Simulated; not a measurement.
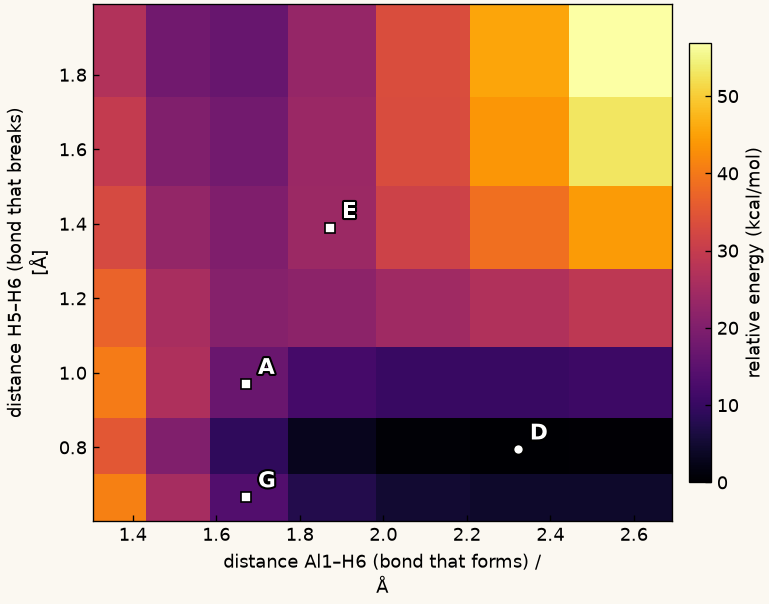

The reacting system CH6AlFS (fragments CH₄AlFS + H₂ where the first distance is long, CH₆AlFS where the second is long). First axis: distance Al1–H6 (bond that forms). Second axis: distance H5–H6 (bond that breaks). Relaxed at each point: all other coordinates. The grid has 7 × 7 points. Points are written as (first, second). All energies are given in kcal/mol relative to the lowest grid point. Energies and slopes of some neighbouring points disagree (a jump in structure or state, or too coarse a mesh). The reference is spin-restricted, so regions where a bond is pulled apart into radicals lie too high. The calculation used an electronic-structure code, RKS r2SCAN-D4/def2-SVP.

The picture shows one coloured cell a grid point, lettered points.

### Is A the lowest point of the computed grid?

No. A lies 16.9 kcal/mol above the lowest grid point, which is at (2.323 Å, 0.794 Å).

### Rank the lettered points by energy, lowest first.

D (0.0 kcal/mol), G (13.6 kcal/mol), A (16.9 kcal/mol), E (24.0 kcal/mol).

Time and hardware: the run behind this (10 atoms in its input) took 22 min of wall time on one thread of Arm Neoverse V2. The command was `dft run input.yaml --threads 1 --pin off --max-ram 2560MiB --backend cpu --events-out ev --progress --plain --runs-dir out`. The host was shared, so the time is rough. The program was a development build.
